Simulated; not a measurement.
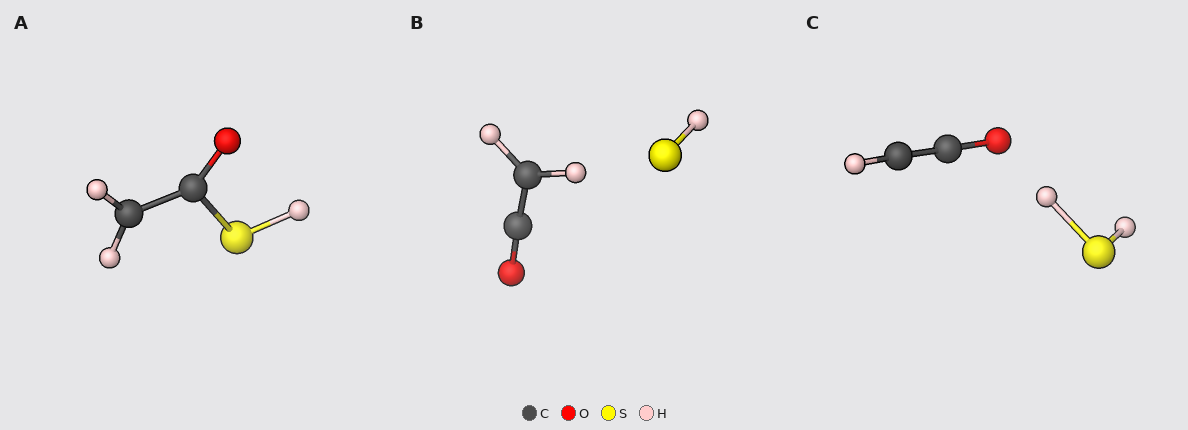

3 stationary structures of one formula. The species has charge −1 and is a spin singlet. Geometries: PBE0-D4/def2-TZVPD. Electronic energies: RHF-CCSD(T) (frozen core)/def2-TZVPPD, without zero-point energy. No frequency run is at hand to confirm each as a minimum. Each is one conformer, not always the lowest.

Question: Rank them by energy, lowest first.

Answer: A is lowest (C1); B lies 34.0 kJ/mol above it (C1), C lies 100.6 kJ/mol above it (C1).

Run times: 3 timed runs behind this (CCSD(T)/def2-TZVPPD; inputs of 7 atoms) needed 75 to 79 s of wall time each, on 2 threads of Arm Neoverse V2. The hosts were shared, and the program was a development build.
